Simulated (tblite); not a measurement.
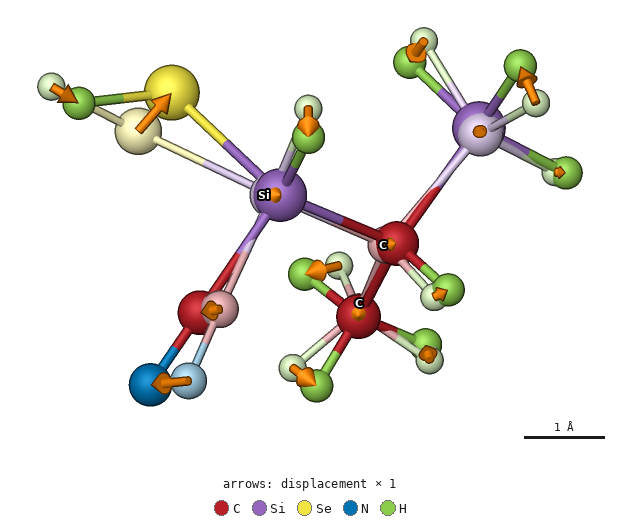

This is a relaxation of C3H9NSeSi2. The starting structure is drawn faded, the final one solid; orange arrows show the displacements, at their true length. The two geometries are superimposed by the best rigid fit.

A ball-and-stick model, seen at a tilt.

The calculation used tblite, GFN2-xTB geometry optimisation, gas phase. 

Question: What did the optimiser do to the structure, and how much energy did it gain?

Answer: Over 160 geometry steps the energy falls by 38.7 kJ/mol. The N atom moves most after the best rigid fit: 0.68 Å. Largest moves by element: N 0.68 Å, Se 0.65 Å, H 0.60 Å, C 0.34 Å, Si 0.19 Å. Some distances before and after: H–Se 1.529 → 1.434 Å, C–Si 1.845 → 1.901 Å, Se–Si 2.239 → 2.294 Å, C–Si 1.834 → 1.873 Å. Among the angles between lasting bonds that change: Si–Se–H 109.7° → 95.7°, C–Si–H 109.5° → 115.7°, C–Si–Se 114.3° → 108.6°. Among other motions, groups turn about C–Si by about 25°, Se–Si by about 20°.

The GFN2-xTB geometry optimisation behind this (16 atoms in its input) took 1.1 s of wall time on one thread of Arm Neoverse V2, with a peak memory of 0.18 GiB. The host was shared with other jobs.
